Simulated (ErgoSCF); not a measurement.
# A workflow on CH2ClN (SMILES [H]/N=C/Cl)

We compute the energy (BHLYP/6-311G**), then a single-point energy (BHLYP/6-311G**), then a single-point energy (BHLYP/6-311G**), then a single-point energy (CAM-B3LYP/6-31G*), then a single-point energy (CAM-B3LYP/6-31G*), then a single-point energy (CAM-B3LYP/6-31G*) of CH2ClN. Among other things, some runs vary the subspace error. 

The results are computed with ErgoSCF 3.8.

3 further runs of the same task are left out: 3 set aside as unsound or not needed. Runs told in other sessions of the task aren't counted.

## Step 1: The system as given

CH2ClN: 5 atoms, total charge 0, spin state singlet. SMILES: `[H]/N=C/Cl`. The shape is that of a PBE0-D4/def2-TZVP optimisation.

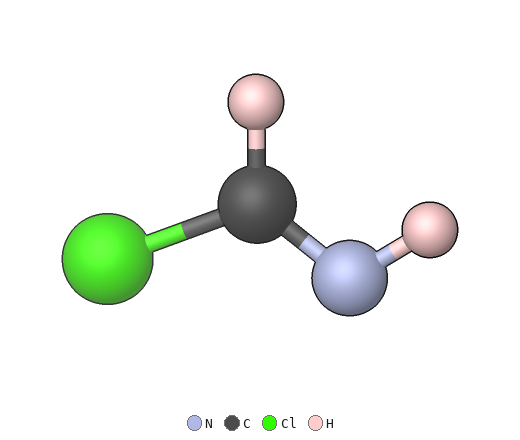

The structure, seen from a chosen angle (nitrogen light blue, carbon dark grey, chlorine green, hydrogen pink).

## Step 2: The energy at BHLYP/6-311G(d,p) (run 1)

mol.xyz

```xyz
5

N     -0.754800    -0.588400    -0.272200
C      0.240900     0.066200     0.096600
Cl     1.513100    -0.680300     0.999000
H     -1.400600     0.006400    -0.789200
H      0.451300     1.122600    -0.075600
```

run.inp

```
set_nthreads(1)
molecule "mol.xyz"
scf.max_number_of_iterations = 70
scf.use_diagonalization = 1
scf.output_mulliken_pop = 1
basis = "6-311G**"
XC.type = "GC2"
scf.convergence_threshold = 1e-06
tmpdir = "."
run "BHandHLYP"
```

The basis set 6-311G** is read from a file made from the Basis Set Exchange's data (not shown).

Started as:

```console
$ ergo run.inp
```

Standard output:

```text
[...]
INDF Weighted mixed functional:
[...]
INSC Energy   1 =       -284.47277906085
[...]
INDE E_LUMO =          0.02416733577
[...]
INSC Energy  17 =       -554.20997612829  ( diff     -0.000000000006594 )
[...]
RESC CONVERGED after  17 iterations.
RESC FINAL ENERGY:       -554.20997612829
[...]
INSC SCF: dipole_moment_x [atomic units] =      -0.22622574
INSC SCF: dipole_moment_y [atomic units] =       1.00762784
INSC SCF: dipole_moment_z [atomic units] =      -0.39886499
[...]
```

It took 20 s on 1 thread of Arm Neoverse V1, shared host; peak memory 0.36 GiB.

## Step 3: The energy at BHLYP/6-311G(d,p) (run 2)

mol.xyz is that of step 2.

Edit run.inp of step 2 so:

```diff
@@ -6,3 +6,3 @@
 basis = "6-311G**"
-XC.type = "GC2"
+XC.type = "LMG"
 scf.convergence_threshold = 1e-06
```

The basis set 6-311G** is read from a file made from the Basis Set Exchange's data (not shown).

Started as:

```console
$ ergo run.inp
```

Standard output:

```text
[...]
INDF Weighted mixed functional:
[...]
INSC Energy   1 =       -284.47206134349
[...]
INDE E_LUMO =          0.02416736258
[...]
INSC Energy  17 =       -554.20997757541  ( diff     -0.000000000006366 )
[...]
RESC CONVERGED after  17 iterations.
RESC FINAL ENERGY:       -554.20997757541
[...]
INSC SCF: dipole_moment_x [atomic units] =      -0.22623997
INSC SCF: dipole_moment_y [atomic units] =       1.00763264
INSC SCF: dipole_moment_z [atomic units] =      -0.39887153
[...]
```

Run time: 20 s. Hardware: 1 thread of Arm Neoverse V1, shared host; peak memory 0.36 GiB.

## Step 4: The energy at BHLYP/6-311G(d,p) (run 3)

mol.xyz is that of step 3.

Edit run.inp of step 3 so:

```diff
@@ -6,3 +6,3 @@
 basis = "6-311G**"
-XC.type = "LMG"
+XC.type = "Turbo"
 scf.convergence_threshold = 1e-06
```

The basis set 6-311G** is read from a file made from the Basis Set Exchange's data (not shown).

Started as:

```console
$ ergo run.inp
```

Standard output:

```text
[...]
INDF Weighted mixed functional:
[...]
INSC Energy   1 =       -284.47262749529
[...]
INDE E_LUMO =          0.02416680369
[...]
INSC Energy  17 =       -554.20996402808  ( diff     -0.000000000006139 )
[...]
RESC CONVERGED after  17 iterations.
RESC FINAL ENERGY:       -554.20996402808
[...]
INSC SCF: dipole_moment_x [atomic units] =      -0.22622378
INSC SCF: dipole_moment_y [atomic units] =       1.00763075
INSC SCF: dipole_moment_z [atomic units] =      -0.39886465
[...]
```

Wall time 20 s (1 thread of Arm Neoverse V1, shared host); peak memory 0.36 GiB.

Runs 4 to 5 aren't shown in full; the table further down has their settings and results.

## Step 5: A single-point energy at CAM-B3LYP/6-31G(d) (spherical functions, subspace error 1e-08) (run 6)

run.inp

```
# single point, CH2ClN
set_nthreads(1)
molecule_inline Angstrom
N  -0.754800 -0.588400 -0.272200
C  0.240900 0.066200 0.096600
Cl 1.513100 -0.680300 0.999000
H  -1.400600 0.006400 -0.789200
H  0.451300 1.122600 -0.075600
EOF
scf.max_number_of_iterations = 70
charge = 0
basis = "6-31G*"
scf.output_mulliken_pop = 1
scf.purification_subspace_err_limit = 1e-08
tmpdir = "."
scf.convergence_threshold = 1e-06
run "Camb3lyp"
```

The basis set 6-31G* is read from a file made from the Basis Set Exchange's data (not shown).

Started as:

```console
$ ergo run.inp
```

Standard output:

```text
[...]
INSC SCF_general constructor, number of basis functions: 50
[...]
INSC Energy   1 =       -275.06115627160
[...]
INDE PURIFICATION CONVERGED after 26 iterations
[...]
INDE PURIFICATION CONVERGED after 41 iterations
[...]
INDE PURIFICATION CONVERGED after 29 iterations
[...]
INDE PURIFICATION CONVERGED after 29 iterations
[...]
INDE E(LUMO) - E(HOMO) <=          0.47353908416 =         12.88565498317 eV
[...]
INSC Energy  17 =       -554.17363268451  ( diff     -0.000000000008527 )
[...]
RESC CONVERGED after  17 iterations.
RESC FINAL ENERGY:       -554.17363268451
[...]
INSC SCF: dipole_moment_x [atomic units] =      -0.22508411
INSC SCF: dipole_moment_y [atomic units] =       0.98047680
INSC SCF: dipole_moment_z [atomic units] =      -0.39083970
[...]
```

Run time: 12 s. Hardware: 1 thread of Arm Neoverse V1, shared host; peak memory 0.36 GiB.

## Step 6: Overview of the runs

| run | level | subspace error | integration grid | energy (Eh) | dipole moment (D) | wall time |
| --- | --- | --- | --- | --- | --- | --- |
| 1 | BHLYP/6-311G** | – | GC2 | -554.209976 | 2.81 | 20 s |
| 2 | BHLYP/6-311G** | – | LMG | -554.209978 | 2.81 | 20 s |
| 3 | BHLYP/6-311G** | – | Turbo | -554.209964 | 2.81 | 20 s |
| 4 | CAM-B3LYP/6-31G* (spherical functions, subspace error 0.0001) | 0.0001 | Turbo | -554.173633 | 2.74 | 12 s |
| 5 | CAM-B3LYP/6-31G* (spherical functions, subspace error 1e-06) | 1e-06 | Turbo | -554.173633 | 2.74 | 12 s |
| 6 | CAM-B3LYP/6-31G* (spherical functions, subspace error 1e-08) | 1e-08 | Turbo | -554.173633 | 2.74 | 12 s |

## Step 7: Outcome

| quantity | value |
| --- | --- |
| run 6, CAM-B3LYP/6-31G*: total energy | -554.17363 Eh |
| run 6, CAM-B3LYP/6-31G*: dipole moment | 2.74 D |

What this shows: The dipole moment (its size) runs from 2.74 D (CAM-B3LYP/6-31G*) to 2.81 D (BHLYP/6-311G**). The two ends differ in method and basis. Totals of different functionals can't be ranked against each other. All runs together took 96 s, the longest 20 s.
